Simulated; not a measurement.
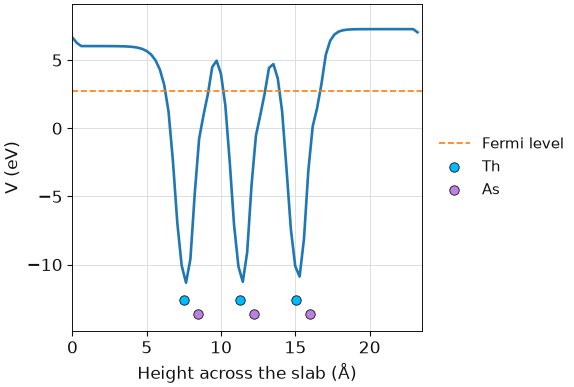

Plane-averaged electrostatic potential energy of an electron across the slab; circles at the bottom mark the heights of the atoms.

Structure: a (111) slab cut from ThAs (F-43m), unrelaxed, ended by As above and Th below, 6 atoms in the cell.

Level of theory: DFT PBEsol, scalar-relativistic, plane waves, PAW, no spin polarisation, 9×9×1 k mesh, 420 eV cutoff, Gaussian smearing of 0.1 eV.

What is the work function?

The work function is 4.55 eV at the right face and 3.30 eV at the left.

Do the two faces differ, and what does that say about the slab's dipole?

The vacuum level is 1.24 eV higher at the right than at the left, so the slab carries a dipole along its normal; the ramp in the vacuum, at or near the edge of the plot, is the dipole correction that keeps each side flat.

How thick are slab and vacuum?

The outermost atoms are 8.5 Å apart, which leaves 15.0 Å of vacuum in a cell 23.5 Å high.

The atoms aren't at rest in this cell (largest force 0.6 eV/Å), so the relaxed material can differ. Spin-orbit coupling is left out, which matters for Th.

Cost: the PBEsol single point behind this (6 atoms in its input) took 19 s (wall time) on 2 threads of Intel Xeon Platinum 8259CL (Skylake/Cascade Lake), with a peak memory of 0.76 GiB. Command: `dft run input.yaml --threads 2 --pin off --max-ram 4096MiB --backend cpu --events-out ev --progress --plain --runs-dir out`. The host was shared, and the program was a development build.
